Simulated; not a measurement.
# C₂H₆FNSi: molecular dynamics (part 2 of 3)

The same run, continued: C₂H₆FNSi; RKS r2SCAN-D4/STO-3G. One setting was made poor on purpose. It belongs to a series of runs on one base structure; here: dynamics from the start.

Geometry of the input (Å):
```
N  1.2701  0.0466  1.8714
C  0.0993  -0.0086  1.2622
F  -1.0332  0.6282  1.7212
C  -0.1042  -0.7832  -0.0502
Si -0.2208  0.3486  -1.5594
H  1.0922  0.6662  2.7340
H  0.7458  -1.4705  -0.1584
H  -1.0219  -1.3856  0.0328
H  -1.3258  1.2645  -1.3897
H  1.0069  1.0957  -1.7058
H  -0.4430  -0.4591  -2.7375
```

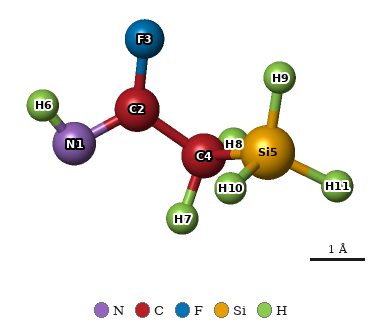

*The geometry at step 15 of the log (ball-and-stick view, seen at a tilt; atoms are numbered from 1 in the order of the input).*

## Trajectory as extended XYZ, continued
```
11
Properties=species:S:1:pos:R:3:forces:R:3 step=5 time_fs=10.0 energy=-14076.25570 temperature=564.8
N     1.2345    0.0382    1.8468    0.1440  -2.2396  -1.9106
C     0.0404   -0.0717    1.2829    1.2364   0.2000  -0.5435
F    -1.0129    0.7111    1.7063   -0.3899  -0.7330  -0.2629
C    -0.0101   -0.8771   -0.0420    0.6034  -0.0572  -1.0867
Si   -0.2273    0.3703   -1.5505   -0.7070  -0.9241   0.9146
H     1.0412    0.5389    2.7039   -0.2531   2.1436   2.6135
H     0.9897   -1.4884   -0.0816   -2.1450   1.3737  -0.0185
H    -0.8736   -1.5919   -0.0987    0.5887   0.4769   0.3042
H    -1.4049    1.1735   -1.3656   -0.1151   0.2238   0.5916
H     0.8671    1.3144   -1.6750    0.1434  -0.4655  -0.3204
H    -0.6919   -0.4130   -2.6794    0.8941   0.0015  -0.2813
11
Properties=species:S:1:pos:R:3:forces:R:3 step=6 time_fs=12.0 energy=-14076.02331 temperature=414.7
N     1.2283    0.0319    1.8494   -0.0016  -2.0168  -1.4814
C     0.0341   -0.0871    1.2771    1.3144   0.9678   0.2182
F    -1.0117    0.7249    1.7029   -0.1582  -1.0082  -0.5008
C     0.0004   -0.8801   -0.0493    0.9939  -1.6972  -0.9440
Si   -0.2321    0.3716   -1.5455   -0.8770  -0.7614   1.0902
H     1.0736    0.5821    2.7018   -0.3361   1.6521   1.7639
H     1.0997   -1.4802   -0.0716   -3.8744   1.8786  -0.0739
H    -0.8989   -1.6339   -0.0881    1.9562   1.3272   0.1832
H    -1.4161    1.1698   -1.2920    0.1361  -0.0209   0.2950
H     0.8514    1.3079   -1.7100    0.2974  -0.2634  -0.1842
H    -0.6351   -0.4023   -2.6912    0.5494  -0.0577  -0.3662
11
Properties=species:S:1:pos:R:3:forces:R:3 step=7 time_fs=14.0 energy=-14076.38278 temperature=666.6
N     1.2221    0.0201    1.8479    0.1338   0.5228   2.1312
C     0.0320   -0.0994    1.2721    0.6481   1.7106   0.6079
F    -1.0109    0.7366    1.6984    0.1123  -1.2834  -0.7407
C     0.0141   -0.8886   -0.0597    0.3112   0.0587  -0.4409
Si   -0.2380    0.3719   -1.5390   -0.8735  -0.6909   1.0716
H     1.0931    0.6884    2.7672   -0.0960  -1.1554  -2.0728
H     1.0612   -1.4000   -0.0644   -2.2667   0.6692  -0.2379
H    -0.8494   -1.6252   -0.0703    1.1641   0.5314  -0.0586
H    -1.4221    1.1653   -1.2071    0.3613  -0.2387  -0.0736
H     0.8471    1.2913   -1.7520    0.3205  -0.1166   0.0250
H    -0.5574   -0.3938   -2.7170    0.1850  -0.0076  -0.2111
11
Properties=species:S:1:pos:R:3:forces:R:3 step=8 time_fs=16.0 energy=-14076.03745 temperature=437.2
N     1.2162    0.0097    1.8524    0.3696   1.1521   2.4405
C     0.0320   -0.1062    1.2691    0.2783   2.0833   0.6502
F    -1.0099    0.7458    1.6924    0.3157  -1.4418  -0.9055
C     0.0288   -0.8969   -0.0714   -4.3348   5.5710   0.0827
Si   -0.2451    0.3712   -1.5311   -0.3940  -0.8185   0.6926
H     1.1090    0.7506    2.7532   -0.1986  -1.8741  -2.4670
H     0.9360   -1.2942   -0.0663    5.0967  -2.7968  -0.3660
H    -0.7552   -1.5961   -0.0549   -1.4084  -1.6848  -0.2430
H    -1.4143    1.1517   -1.1250    0.2969  -0.2283  -0.3663
H     0.8551    1.2703   -1.7930    0.1459  -0.0910   0.3093
H    -0.4725   -0.3855   -2.7509   -0.1673   0.1289   0.1724
11
Properties=species:S:1:pos:R:3:forces:R:3 step=9 time_fs=18.0 energy=-14076.40130 temperature=569.8
N     1.2114    0.0025    1.8635    0.3350  -0.3267   0.1022
C     0.0329   -0.1062    1.2681    0.4627   1.9025   0.4633
F    -1.0082    0.7520    1.6846    0.3882  -1.3770  -0.9241
C     0.0296   -0.8873   -0.0829   -0.5687   3.3943   0.4654
Si   -0.2528    0.3694   -1.5222    0.3680  -0.8925   0.0143
H     1.1173    0.7410    2.6447   -0.3761  -0.2305  -0.0614
H     1.0060   -1.2955   -0.0822    1.4603  -1.0468  -0.3083
H    -0.7150   -1.6315   -0.0487   -1.4004  -1.5854  -0.3037
H    -1.3951    1.1293   -1.0569   -0.0647   0.0372  -0.5238
H     0.8686    1.2457   -1.8222   -0.0845  -0.0709   0.5904
H    -0.3940   -0.3724   -2.7782   -0.5197   0.1958   0.4857
11
Properties=species:S:1:pos:R:3:forces:R:3 step=10 time_fs=20.0 energy=-14076.01036 temperature=389.8
N     1.2075   -0.0056    1.8749    0.4390  -3.3672  -3.2108
C     0.0353   -0.1002    1.2686    0.6634   1.2778  -0.0105
F    -1.0057    0.7554    1.6749    0.3736  -1.1621  -0.8550
C     0.0285   -0.8668   -0.0929    1.5810  -1.9219   0.8177
Si   -0.2600    0.3663   -1.5133    0.9576  -0.7659  -0.4942
H     1.1111    0.7225    2.5340   -0.5758   3.1923   3.5600
H     1.1318   -1.3369   -0.1099   -2.9722   1.0456  -0.1062
H    -0.7284   -1.7276   -0.0542    0.9557   1.2340  -0.3648
H    -1.3783    1.1084   -1.0089   -0.4358   0.3307  -0.5741
H     0.8789    1.2185   -1.8288   -0.1712   0.0598   0.7601
H    -0.3355   -0.3517   -2.7869   -0.8152   0.0767   0.4779
11
Properties=species:S:1:pos:R:3:forces:R:3 step=11 time_fs=22.0 energy=-14076.03148 temperature=359.5
N     1.2047   -0.0230    1.8775    0.6289   0.9433   0.7121
C     0.0398   -0.0901    1.2691   -0.0311   0.7236  -0.6685
F    -1.0025    0.7564    1.6634    0.2863  -0.9072  -0.7888
C     0.0326   -0.8525   -0.1003    1.4428  -3.4693   0.9776
Si   -0.2659    0.3623   -1.5050    0.9544  -0.3949  -0.4023
H     1.0829    0.8263    2.5595    0.0026  -0.9115   0.1081
H     1.1438   -1.3383   -0.1417   -3.1326   1.3549   0.0610
H    -0.7052   -1.7765   -0.0736    1.3435   2.1921  -0.2520
H    -1.3783    1.1001   -0.9829   -0.4639   0.3784  -0.6454
H     0.8827    1.1935   -1.8062   -0.0662   0.2698   0.7596
H    -0.3081   -0.3281   -2.7773   -0.9646  -0.1793   0.1386
11
Properties=species:S:1:pos:R:3:forces:R:3 step=12 time_fs=24.0 energy=-14076.20178 temperature=450.0
N     1.2038   -0.0377    1.8820    0.6201   2.9906   2.3075
C     0.0442   -0.0776    1.2674   -0.2537   0.1292  -1.1337
F    -0.9987    0.7557    1.6504    0.1227  -0.6377  -0.7026
C     0.0412   -0.8493   -0.1045   -0.7071  -0.8455   1.0630
Si   -0.2704    0.3576   -1.4973    0.4803   0.0981   0.0655
H     1.0549    0.8952    2.5891    0.3737  -2.8134  -1.2410
H     1.0359   -1.2877   -0.1711    0.5199   0.0578   0.0433
H    -0.6306   -1.7414   -0.1027   -0.1581   0.8102  -0.0297
H    -1.3960    1.1064   -0.9816   -0.1567   0.1726  -0.7394
H     0.8839    1.1789   -1.7546    0.0752   0.4103   0.6031
H    -0.3177   -0.3113   -2.7624   -0.9162  -0.3721  -0.2360
11
Properties=species:S:1:pos:R:3:forces:R:3 step=13 time_fs=26.0 energy=-14075.94927 temperature=398.5
N     1.2045   -0.0443    1.8929    0.2230   2.3549   1.5098
C     0.0478   -0.0648    1.2621    0.3553  -0.5770  -1.2613
F    -0.9946    0.7536    1.6359   -0.1356  -0.3409  -0.5828
C     0.0476   -0.8489   -0.1053   -3.6627   4.4407   1.4528
Si   -0.2743    0.3531   -1.4896    0.0609   0.4999   0.1582
H     1.0411    0.8564    2.5713    0.4336  -1.9891  -0.4955
H     0.9479   -1.2349   -0.1989    5.9935  -2.0199  -0.3203
H    -0.5620   -1.6753   -0.1329   -2.7863  -2.3613   0.1205
H    -1.4197    1.1192   -1.0086    0.1501  -0.0533  -0.7054
H     0.8880    1.1800   -1.6799    0.0374   0.3433   0.3474
H    -0.3624   -0.3088   -2.7565   -0.6692  -0.2973  -0.2234
11
Properties=species:S:1:pos:R:3:forces:R:3 step=14 time_fs=28.0 energy=-14076.43970 temperature=666.8
N     1.2059   -0.0443    1.9079    0.0315  -1.3602  -1.8720
C     0.0526   -0.0538    1.2528    1.3229  -1.0817  -0.8827
F    -0.9908    0.7508    1.6203   -0.4109  -0.0519  -0.3903
C     0.0422   -0.8342   -0.1015    1.6964  -0.5482   0.4058
Si   -0.2781    0.3493   -1.4816   -0.0908   0.9013  -0.5091
H     1.0439    0.7414    2.5344   -0.1021   1.9210   2.6537
H     1.0894   -1.2595   -0.2390   -1.2343   0.6796   0.5241
H    -0.6002   -1.6997   -0.1585   -0.9606  -0.4738   0.3743
H    -1.4377    1.1300   -1.0626    0.2015  -0.0954  -0.4920
H     0.8935    1.1942   -1.5919   -0.1925   0.1236   0.0234
H    -0.4326   -0.3177   -2.7592   -0.2611  -0.0145   0.1646
11
Properties=species:S:1:pos:R:3:forces:R:3 step=15 time_fs=30.0 energy=-14076.19907 temperature=538.9
N     1.2073   -0.0481    1.9178   -0.1366  -1.2096  -1.8283
C     0.0615   -0.0462    1.2406    1.5709  -0.9034  -0.1418
F    -0.9878    0.7479    1.6038   -0.5408   0.0355  -0.2922
C     0.0423   -0.8212   -0.0963    1.8586  -3.7395  -0.3056
Si   -0.2820    0.3468   -1.4743   -0.0920   1.0933  -1.1408
H     1.0428    0.7000    2.5992   -0.2026   1.5794   2.2299
H     1.1836   -1.2581   -0.2589   -3.5843   1.2233   0.8160
H    -0.6750   -1.7421   -0.1698    1.2552   1.8173   0.6500
H    -1.4479    1.1371   -1.1354    0.0401  -0.0035  -0.1381
H     0.8917    1.2132   -1.5030   -0.3727  -0.0869  -0.3134
H    -0.5129   -0.3272   -2.7556    0.2043   0.1942   0.4643
11
Properties=species:S:1:pos:R:3:forces:R:3 step=16 time_fs=32.0 energy=-14076.37421 temperature=663.3
N     1.2084   -0.0552    1.9227   -0.2283   1.6344   1.6049
C     0.0756   -0.0416    1.2279    0.9248  -0.2764   0.5764
F    -0.9860    0.7451    1.5868   -0.4518  -0.0745  -0.3020
C     0.0483   -0.8202   -0.0921    0.4667  -2.9462  -0.3410
Si   -0.2861    0.3457   -1.4686   -0.2347   1.1640  -1.1917
H     1.0340    0.7190    2.7494    0.1867  -1.6591  -1.5396
H     1.1405   -1.2098   -0.2477   -2.3582   0.4221   0.5552
H    -0.7019   -1.7150   -0.1562    1.5359   1.6490   0.6645
H    -1.4566    1.1441   -1.2136   -0.1157   0.0837   0.2264
H     0.8755    1.2288   -1.4261   -0.3124  -0.1504  -0.6015
H    -0.5854   -0.3292   -2.7342    0.5872   0.1533   0.3485
11
Properties=species:S:1:pos:R:3:forces:R:3 step=17 time_fs=34.0 energy=-14076.19656 temperature=503.9
N     1.2088   -0.0579    1.9320   -0.0408   1.6861   2.3721
C     0.0926   -0.0378    1.2171    0.3018   0.2659   1.1089
F    -0.9850    0.7421    1.5691   -0.2421  -0.2466  -0.3298
C     0.0558   -0.8288   -0.0891   -3.8622   2.0120   0.5629
Si   -0.2904    0.3462   -1.4645   -0.5970   1.1885  -0.7190
H     1.0323    0.6745    2.8405    0.1500  -1.9417  -2.5873
H     1.0072   -1.1454   -0.2152    3.9343  -2.0167  -0.4722
H    -0.6699   -1.6247   -0.1171   -0.3338  -0.8392   0.4622
H    -1.4698    1.1543   -1.2830   -0.0821   0.0410   0.5187
H     0.8475    1.2386   -1.3722   -0.0177  -0.0438  -0.7791
H    -0.6353   -0.3253   -2.6994    0.7895  -0.1056  -0.1374
11
Properties=species:S:1:pos:R:3:forces:R:3 step=18 time_fs=36.0 energy=-14076.25126 temperature=522.6
N     1.2091   -0.0558    1.9478    0.1469  -0.1595   0.2842
C     0.1106   -0.0332    1.2099    0.1733   0.5377   1.5554
F    -0.9846    0.7387    1.5508   -0.0656  -0.3413  -0.2743
C     0.0510   -0.8308   -0.0842   -0.3192   4.0513   0.3049
Si   -0.2956    0.3484   -1.4614   -1.0256   1.1799  -0.3345
H     1.0363    0.5557    2.8327   -0.2278  -0.1159  -0.7276
H     1.0245   -1.1581   -0.2007    2.5477  -1.6386  -0.4315
H    -0.6507   -1.5666   -0.0604   -2.4465  -3.1999   0.3786
H    -1.4861    1.1661   -1.3326    0.0773  -0.0863   0.6802
H     0.8187    1.2468   -1.3482    0.3062   0.1227  -0.8261
H    -0.6551   -0.3255   -2.6699    0.8334  -0.3501  -0.6093
11
Properties=species:S:1:pos:R:3:forces:R:3 step=19 time_fs=38.0 energy=-14076.17289 temperature=527.8
N     1.2098   -0.0543    1.9644    0.7867  -3.0607  -4.3726
C     0.1291   -0.0269    1.2076    0.2014   0.5257   1.6938
F    -0.9843    0.7345    1.5319    0.0665  -0.3539  -0.1326
C     0.0451   -0.8198   -0.0783    1.6482  -1.4678  -0.0767
Si   -0.3022    0.3522   -1.4587   -1.2138   1.0476  -0.5389
H     1.0317    0.4324    2.7970   -1.0485   2.9135   3.9818
H     1.1393   -1.2336   -0.2028   -2.6464   0.3774   0.1287
H    -0.7251   -1.6310    0.0109    0.8268   0.3624  -0.0130
H    -1.4994    1.1746   -1.3562    0.1684  -0.1882   0.6983
H     0.8017    1.2597   -1.3558    0.3891   0.1442  -0.7714
H    -0.6429   -0.3391   -2.6638    0.8215  -0.3001  -0.5973
11
Properties=species:S:1:pos:R:3:forces:R:3 step=20 time_fs=40.0 energy=-14076.19280 temperature=511.4
N     1.2127   -0.0611    1.9689    0.6971  -0.5558   0.9182
C     0.1483   -0.0189    1.2109   -0.8968   0.5702   1.0844
F    -0.9838    0.7297    1.5128    0.1755  -0.3399   0.0104
C     0.0445   -0.8136   -0.0727    1.1804  -3.5562   0.2147
Si   -0.3105    0.3574   -1.4568   -0.8656   0.6627  -1.0399
H     0.9868    0.4207    2.9137   -0.0616   0.3550  -0.7362
H     1.1529   -1.2947   -0.2000   -3.3376   1.0294   0.1650
H    -0.7680   -1.6815    0.0816    2.1394   2.0699  -0.4902
H    -1.5063    1.1759   -1.3530    0.0806  -0.1995   0.6064
H     0.7995    1.2781   -1.3929    0.1535  -0.0690  -0.6189
H    -0.5993   -0.3641   -2.6805    0.7351   0.0333  -0.1139
11
Properties=species:S:1:pos:R:3:forces:R:3 step=21 time_fs=42.0 energy=-14076.42432 temperature=674.3
N     1.2175   -0.0695    1.9760    0.5955   0.5543   3.7196
C     0.1646   -0.0090    1.2175   -1.6193   0.3759   0.2611
F    -0.9830    0.7241    1.4937    0.2547  -0.2601   0.1746
C     0.0477   -0.8188   -0.0664   -0.4535  -1.6492   0.5235
Si   -0.3200    0.3636   -1.4564   -0.0931   0.0961  -1.3212
H     0.9397    0.4226    3.0023    0.6425  -0.7085  -3.0171
H     1.0386   -1.3163   -0.1908   -0.6251   0.2247  -0.1778
H    -0.7288   -1.6528    0.1336    1.1337   1.4504  -0.6003
H    -1.5101    1.1695   -1.3266   -0.1270  -0.1329   0.4444
H     0.8033    1.2939   -1.4537   -0.1805  -0.3139  -0.3691
H    -0.5275   -0.3879   -2.7016    0.4720   0.3632   0.3623
11
Properties=species:S:1:pos:R:3:forces:R:3 step=22 time_fs=44.0 energy=-14076.26186 temperature=609.1
N     1.2240   -0.0764    1.9933    0.2134   0.3466   2.7780
C     0.1757    0.0020    1.2251   -1.1081  -0.2149  -0.3043
F    -0.9817    0.7180    1.4749    0.2194  -0.0842   0.3618
C     0.0494   -0.8293   -0.0584   -2.5101   4.6963   0.4191
Si   -0.3296    0.3699   -1.4577    0.6133  -0.4843  -1.1341
H     0.9171    0.3973    2.9753    0.6839  -0.2527  -1.9564
H     0.9003   -1.3294   -0.1884    4.9206  -2.2994  -0.9473
H    -0.6463   -1.5685    0.1626   -2.4911  -1.7136   0.1303
H    -1.5187    1.1580   -1.2832   -0.2550  -0.0913   0.2363
H     0.8001    1.2977   -1.5287   -0.3338  -0.3431  -0.0467
H    -0.4377   -0.3978   -2.7088    0.0474   0.4405   0.4634
11
Properties=species:S:1:pos:R:3:forces:R:3 step=23 time_fs=46.0 energy=-14076.43207 temperature=647.7
N     1.2310   -0.0823    2.0183    0.3701  -1.4015  -2.0106
C     0.1832    0.0124    1.2316    0.1855  -1.0126  -0.4661
F    -0.9799    0.7117    1.4568    0.0578   0.2256   0.6136
C     0.0431   -0.8246   -0.0490    2.2966   1.9292  -0.6088
Si   -0.3383    0.3755   -1.4606    0.7567  -0.6624  -0.7171
H     0.9207    0.3624    2.8734   -0.4242   1.9291   2.7219
H     0.9505   -1.4305   -0.2224    0.1657   0.6964  -0.0115
H    -0.6592   -1.5498    0.1966   -2.6378  -1.7057   0.1098
H    -1.5372    1.1431   -1.2308   -0.1559  -0.1353  -0.0396
H     0.7841    1.2883   -1.6054   -0.2024  -0.0670   0.2649
H    -0.3460   -0.3908   -2.6983   -0.4121   0.2042   0.1436
11
Properties=species:S:1:pos:R:3:forces:R:3 step=24 time_fs=48.0 energy=-14076.22607 temperature=515.9
N     1.2391   -0.0920    2.0377   -0.3259  -0.7989  -1.6056
C     0.1913    0.0195    1.2367    0.7167  -1.4632  -0.4299
F    -0.9780    0.7059    1.4401   -0.0365   0.4889   0.7988
C     0.0441   -0.8138   -0.0417    1.1933  -2.9080  -0.3026
Si   -0.3460    0.3802   -1.4645    0.5370  -0.6276  -0.1693
H     0.9081    0.4013    2.8757   -0.1647   1.5560   2.1624
H     1.0070   -1.5049   -0.2567   -2.3110   2.2495   0.6757
H    -0.7730   -1.5964    0.2348    1.0258   1.5533  -0.9949
H    -1.5616    1.1230   -1.1798    0.0675  -0.2215  -0.3182
H     0.7604    1.2763   -1.6720    0.0700   0.3521   0.5005
H    -0.2702   -0.3761   -2.6822   -0.7722  -0.1805  -0.3168
11
Properties=species:S:1:pos:R:3:forces:R:3 step=25 time_fs=50.0 energy=-14076.10491 temperature=439.4
N     1.2462   -0.1040    2.0528   -1.5498   1.6707   1.9741
C     0.2018    0.0219    1.2403    0.4687  -1.4500  -0.2575
F    -0.9762    0.7011    1.4249    0.0793   0.5926   0.8747
C     0.0490   -0.8124   -0.0352   -0.4063  -2.9109  -0.3069
Si   -0.3530    0.3840   -1.4686    0.5357  -0.7153   0.1859
H     0.8891    0.4998    2.9609    1.0568  -0.9453  -1.6901
H     0.9751   -1.4932   -0.2652   -1.7310   1.6598   0.6689
H    -0.8476   -1.5836    0.2349    2.1863   2.1148  -1.1456
H    -1.5834    1.0944   -1.1411    0.1774  -0.2261  -0.5086
H     0.7394    1.2779   -1.7195    0.1630   0.5806   0.6547
H    -0.2239   -0.3682   -2.6783   -0.9800  -0.3709  -0.4497
```

The r2SCAN-D4/STO-3G dynamics run behind this (11 atoms in its input) took 76 s of wall time on one thread of Intel Xeon 6975P-C (Granite Rapids). The command was `dft run input.yaml --threads 1 --pin off --max-ram 2048MiB --backend cpu --events-out ev --progress --plain --runs-dir out`. The host was shared with other jobs. The program was a development build.
